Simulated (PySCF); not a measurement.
C2H11GeN2P (SMILES C[CH2][Ge]([NH2])([NH2])[PH2])

The calculation's input:

```
{"job": {"kind": "uv", "xc": "CAM-B3LYP", "basis": "def2-SVPD", "nstates": 8, "ntriplets": 3}, "charge": 0, "multiplicity": 1}
C      2.104338    -0.298061    -0.582527
C      1.135775     0.731997    -0.031022
Ge    -0.737882    -0.022097     0.182035
N     -1.132995    -0.787082    -1.438871
N     -0.881606    -1.477038     1.285308
P     -2.369559     1.485432     0.943646
H      3.091541     0.139620    -0.727739
H      2.199994    -1.139603     0.100730
H      1.747431    -0.677160    -1.536524
H      1.481098     1.096178     0.937892
H      1.085474     1.592009    -0.697989
H     -1.184538    -0.156802    -2.226859
H     -1.978089    -1.341074    -1.431322
H     -0.335789    -2.276131     0.996669
H     -0.717846    -1.320333     2.269229
H     -1.978205     2.452595     0.028292
H     -1.536141     2.009581     1.919142
```

Run with:

```sh
OMP_NUM_THREADS=1 python probes_run.py task.json out
```

Geometry: GFN2-xTB.

Method: CAM-B3LYP/def2-SVPD, SCF density, gas phase in PySCF.

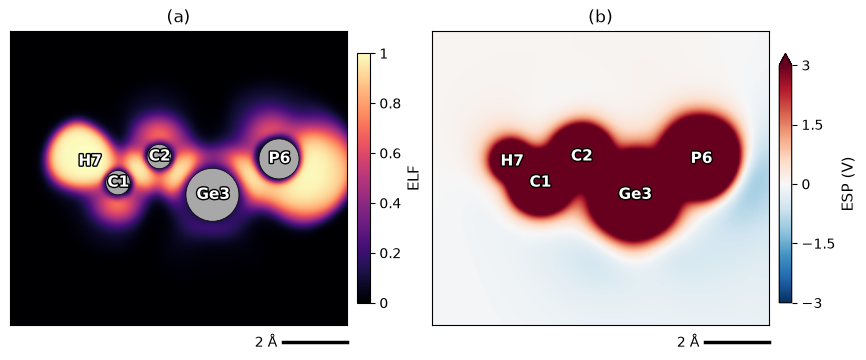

Figure 1. (a) electron localisation function; (b) electrostatic potential on the plane of atoms C1, C2 and Ge3. Grey discs cover the atomic cores in the ELF map.

> Interpret the plot.

The section cuts through C, Ge, P and H sites.
C–C (1.52 Å): the ELF peaks at about 0.95 between the atoms: localised, covalent bonding.
C–Ge (2.03 Å): the ELF peaks at about 0.95 in the valence shell of C, 0.8 Å from its nucleus, and is about 0.75 at the midpoint.
Ge–P (2.35 Å): the ELF peaks at about 0.95 between the atoms, as expected for localised, covalent bonding.
C–H (1.09 Å): the ELF climbs to about 1 towards the hydrogen, as it does in any bond to H (an ordinary covalent bond to hydrogen).
The ELF also peaks beside P6, away from the bonds: lone-pair regions.
In this plane, outside the dense part of the molecule, the potential is most negative (−1.0 V) near P6.

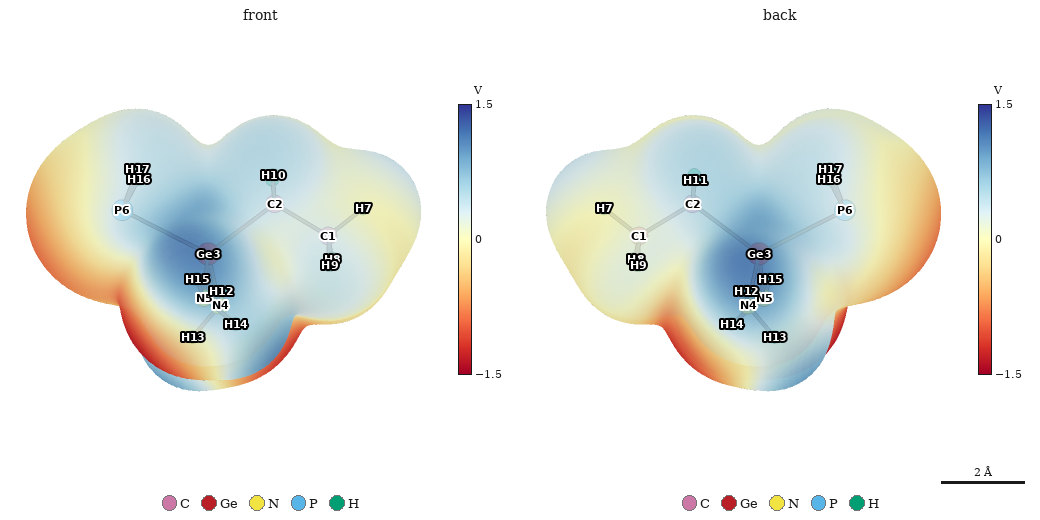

Figure 2. The molecular electrostatic potential painted on the density surface at 0.001 e/bohr³, seen from the front and from behind; red is negative and blue positive.

> Where is the surface potential most negative and most positive?

The most negative region (about −1.3 V) lies over N5, the most positive (about +1.2 V) over H12 and H15. N5 is a likely acceptor of a hydrogen bond.

> What dipole moment does the calculation give?

Its dipole moment is 1.43 D.

Timing: the TDDFT CAM-B3LYP/def2-SVPD run behind this (17 atoms in its input) needed 2.1 min of wall time on one thread of Arm Neoverse N1, with a peak memory of 1.1 GiB. The host was shared with other jobs, which can slow a run.
